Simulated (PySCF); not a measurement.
**Single-point calculation, with input and output: GaH2F**

GaH2F, multiplicity 3, computed with RPA (PBE)/STO-3G, UKS (PySCF 2.14.0).

The geometry is that of the parent species in another charge or spin state. The geometry comes from this level: GFN2-xTB.

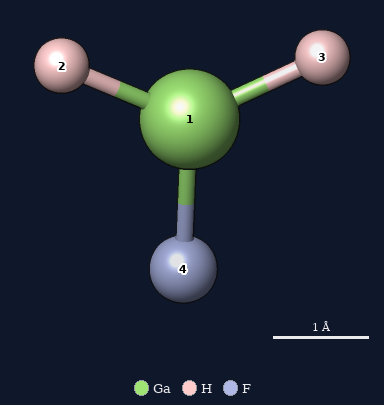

**Figure 1.** The input geometry (ball-and-stick view, seen at an oblique angle; atoms are numbered from 1 in the order of the input). Sticks mark near contacts.

**Input file (job.py)**
```python
from pyscf import gto, dft
from pyscf.gw.urpa import URPA

molecule = gto.Mole()
molecule.atom = [
    ('Ga', (0.051230, 0.085260, 0.000790)),
    ('H', (1.586900, -0.059960, 0.013870)),
    ('H', (-0.797470, 1.373580, -0.018980)),
    ('F', (-0.840670, -1.398880, 0.004310)),
]
molecule.spin = 2
molecule.verbose = 3
molecule.basis = 'sto-3g'
molecule.max_memory = 1860
molecule.build()

mf = dft.UKS(molecule)
mf.xc = 'pbe'
mf.conv_tol = 1e-10
mf.grids.level = 5
mf.kernel()
if not mf.converged:
    mf = mf.newton().run(mf.mo_coeff, mf.mo_occ)

rpa = URPA(mf, frozen=10)
rpa.kernel()
e_exx = mf.to_hf().energy_tot(mf.make_rdm1())
e_tot = e_exx + rpa.e_corr
print(f'total energy: {e_tot:.8f} hartree')
```

Run on 1 thread of Arm Neoverse V1, 24 GiB of memory available, shared host.

Launched with:
```bash
OMP_NUM_THREADS=1 python job.py
```

**Log**
```
WARN: HOMO -0.345487468212492 >= LUMO -0.450757977859449

WARN: HOMO 0.0539240235248964 >= LUMO 0.00450668186794706

WARN: HOMO -0.0529150024028991 >= LUMO -0.151190266363978

WARN: HOMO -0.0455755093707046 >= LUMO -0.116616055961032

WARN: HOMO -0.0554477900825474 >= LUMO -0.147886599638341

WARN: HOMO -0.0528367646774121 >= LUMO -0.139686686925028

WARN: HOMO -0.0529189299758737 >= LUMO -0.136041117555713

WARN: HOMO -0.0528922832182541 >= LUMO -0.135902906503789

WARN: HOMO -0.0528912326241547 >= LUMO -0.13584928877211

WARN: HOMO -0.0528899292585806 >= LUMO -0.135781673512182

WARN: HOMO -0.0528916264440143 >= LUMO -0.135786157794025

WARN: HOMO -0.0528916658704994 >= LUMO -0.135785900799706

WARN: HOMO -0.0528916700265974 >= LUMO -0.13578585928709

WARN: HOMO -0.0528915815189406 >= LUMO -0.135785590530727

WARN: HOMO -0.0528917868607072 >= LUMO -0.13578625799402

converged SCF energy = -2001.33927161043  <S^2> = 2.0020272  2S+1 = 3.0013512
E(URPA) = -2002.13473337741  E_corr = -0.287540920189319  E_hf = -2001.84719245722
total energy: -2000.27101362 hartree
```

**Summary**

| quantity | value |
| --- | --- |
| outcome | converged |
| total energy | −2000.271014 hartree |
| SCF energy | −2001.339272 hartree |
| correlation energy | −0.287541 hartree |
| basis functions | 25 |
| ⟨S²⟩ | 2.002 |
| wall time | 6.6 s |
| peak memory | 0.23 GiB |
